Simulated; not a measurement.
# How the atoms sit in In₂O

In₂O in the orthorhombic space group Pmma; a = 7.567 Å, b = 3.208 Å and c = 4.705 Å. This is the relaxed structure, by PBEsol.

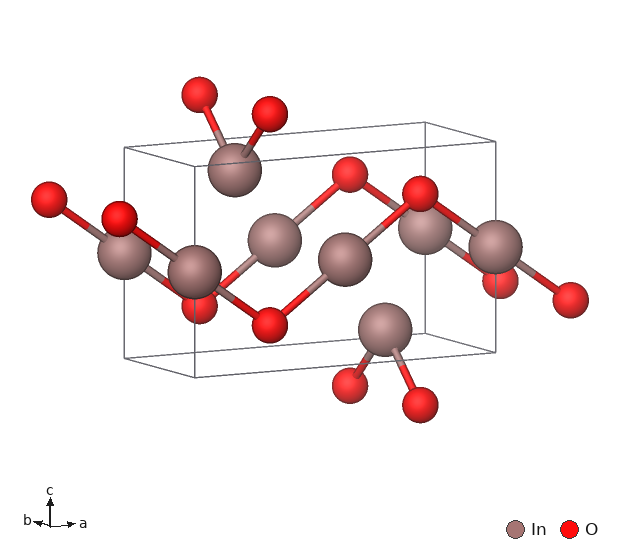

The frame is the conventional cell. Atoms beyond the cell are drawn where they complete the neighbours of those inside.

Of the 4 In atoms in the cell, 2 have two O neighbours, 2.17 Å away. The other 2 have two O neighbours, 2.31 Å away, in a straight line. Each O is bound to four In. The bonds drawn link the atoms into layers; none run from one layer to the next.

With 2 formula units in a cell of 114.2 Å³ the density is 7.14 g/cm³. The structure was constructed for the calculation and doesn't come from an experiment.

Run time: 2.6 min on 8 threads of Intel Xeon Platinum 8488C (Sapphire Rapids), shared host (cell relaxation, PBEsol, In2O, 12 atoms, k-mesh 8×8×4, cutoff 420 eV).
